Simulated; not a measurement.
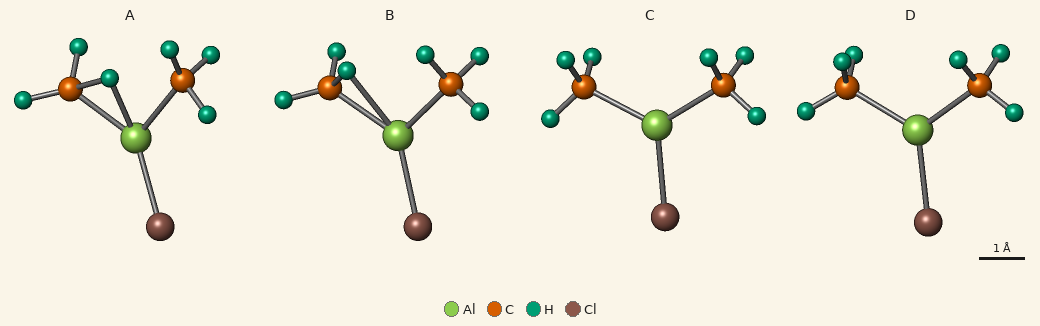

4 geometries from one relaxation of C₂H₆AlCl (started from a transition state, displaced along its imaginary mode), in shuffled order. The picture is a ball-and-stick view, seen at a tilt.

Theory: RKS PBE0-D4/def2-TZVP. Settings: force threshold 0.005 eV/Å; at most 200 steps.

Order the frames from highest to lowest energy.

A, B, D, C. They are steps 0, 3, 6, 18, at +64.7 kcal/mol, +15.2 kcal/mol, +1.90 kcal/mol relative to the last. Over 16 accepted moves (18 points after the start) the energy falls by 64.7 kcal/mol. Largest force component: 3.1 eV/Å at the start, 0.0044 eV/Å at the end. The line search rejected the trial steps at points 15, 16 of the run, counted from 0. The forces were under the threshold at step 11 (counted from 0), but the run went on from there. An H atom moves most after the best rigid fit: 1.51 Å. By element the largest moves are H 1.51 Å, Al 0.54 Å, C 0.50 Å, Cl 0.46 Å. Among the contacts that change: Al–H 1.721 → 2.551 Å, C–H 1.359 → 1.094 Å, Al–C 2.032 → 1.943 Å, Al–C 1.854 → 1.943 Å. Bond angles that change, for instance: Al–C–H 62.5° → 111.2°, C–Al–C 93.9° → 124.8°, H–C–H 137.1° → 108.3°.

A run of the PBE0-D4/def2-TZVP calculation behind this (10 atoms in its input) took 72 s of wall time on 4 threads of Arm Neoverse N1. Command: `dft run in.yaml --threads 4 --pin off --events-out ev --progress --plain --max-ram 9574MiB`. The host was shared with other jobs. The program was a development build.
